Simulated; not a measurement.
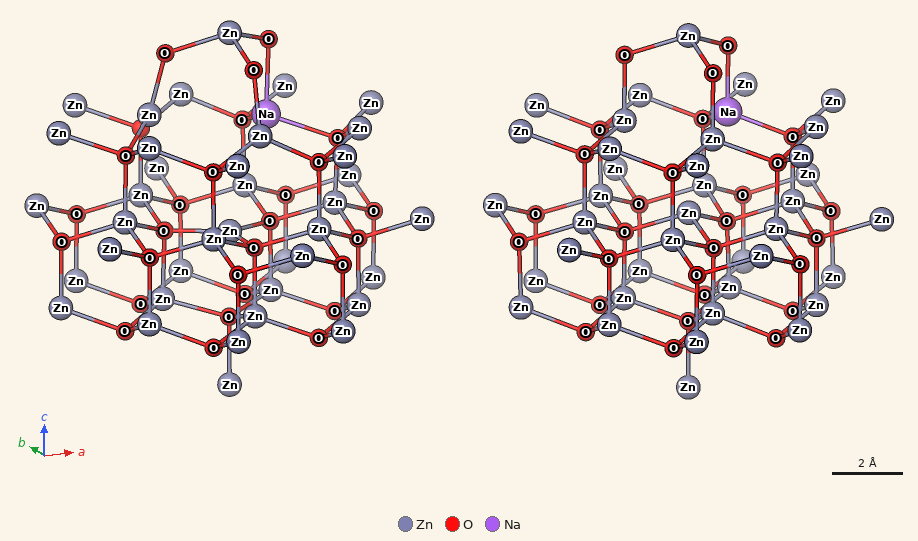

Two geometries of a defect cell of composition Zn47O47Na (cell charge +2), drawn at one scale. One is the start of a relaxation, the other its converged end. A ball-and-stick model of the atoms within 5.8 Å of the atom that moves most (axes of the cell of the calculation (origin shifted)), seen slightly off an axis.

All numbers below come from DFT, PBEsol, PAW, plane waves. Settings: plane-wave cutoff 420 eV; k-point mesh 1 × 1 × 1; mesh shifted by (0.25, 0.25, 0.25); collinear spin; atoms relaxed in a fixed cell; force threshold 0.03 eV/Å; at most 80 steps.

Which one is relaxed?

Answer. The left one is the relaxed one. The largest move is that of a Zn atom, 0.55 Å along −c. By element the largest moves are Zn 0.55 Å, O 0.20 Å, Na 0.14 Å. The cell stays as it was. Among the contacts that change: Na–O 1.958 → 2.206 Å, Na–O 1.960 → 2.174 Å, Na–O 2.008 → 2.174 Å, O–Zn 2.002 → 1.888 Å. Bond angles that change, for instance: Zn–O–Zn 111.0° → 93.1°, Zn–O–Zn 109.4° → 92.8°, Zn–O–Zn 107.4° → 92.8°. The energy falls by 2.385 eV per cell of the calculation in 4 geometry steps. Largest force component: 2.1 eV/Å at the start, 0.011 eV/Å at the end. The run may lie on a higher electronic state than the lowest, so the end point isn't shown to be the ground-state structure.

Limits of the set-up: the cell is charged, on a uniform background, and energies carry no finite-size correction.

Cost: the PBEsol relaxation behind this (95 atoms in its input) took 8 s (wall time) on one NVIDIA GB200 GPU, with 8 threads of Arm Neoverse V2. Command: `dft run in.yaml --threads 8 --pin off --max-ram 118750MiB --runs-dir r --events-out ev --progress --plain --backend cuda --devices 0, --max-vram 170GiB`. The host was shared, and the program was a development build.
